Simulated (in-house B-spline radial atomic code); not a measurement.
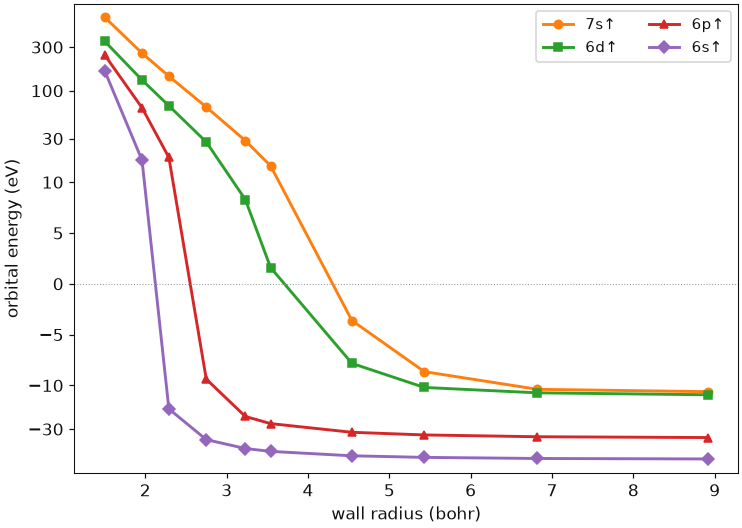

Th⁺ (Z = 90, 89 electrons) in the configuration [Rn] 6d1 7s2 (high spin). It is put inside a hard spherical wall of varying radius. Computed with an in-house B-spline radial code: scalar-relativistic (spin-free one-electron X2C) Hartree-Fock, spin-polarised, average of configuration, Fermi nucleus, hard spherical wall, basis-set limit. The plot shows the outer orbital energies (spin up), on a scale that is linear within ±10 eV and logarithmic beyond.

How do the levels move, and do any cross?

Answer. The levels rise as the wall closes in: 7s↑ goes from −11.7 eV at 8.92 bohr to 636.5 eV at 1.5 bohr and passes zero between 4.54 and 3.54 bohr. No two of the levels drawn cross. The fastest to rise is 7s↑ (by 648.2 eV), the slowest 6s↑ (by 229.6 eV): the wall presses hardest on the most extended orbitals.

Cost: 10 timed runs behind this took 0.19 to 0.26 s of wall time each (median 0.2 s), on one thread (processor not recorded).
